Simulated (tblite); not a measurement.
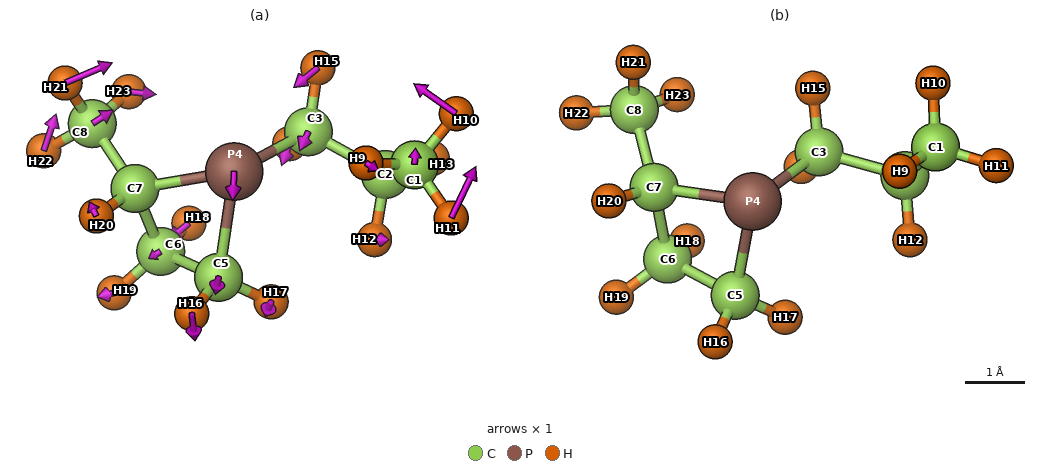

The structure of C7H15P before (left) and after (right) a relaxation, at one scale. The purple arrows give the displacements, at their true length.

Style: ball-and-stick. Shown at a tilt.

All numbers below come from GFN2-xTB geometry optimisation, gas phase in tblite. 

**What changed between the two?**

The atom that moves furthest after the best rigid fit is an H atom (0.99 Å). By element the largest moves are H 0.99 Å, P 0.54 Å, C 0.44 Å. Some distances before and after: C–P 1.818 → 1.897 Å, C–H 1.129 → 1.094 Å, C–C 1.491 → 1.522 Å, C–C 1.516 → 1.537 Å. Among the angles between lasting bonds that change: C–P–C 118.0° → 100.2°, C–C–C 86.1° → 96.7°, H–C–H 116.4° → 108.7°. Groups turn about C–C by about 25°. Over 148 geometry steps the energy falls by 29.6 kcal/mol.
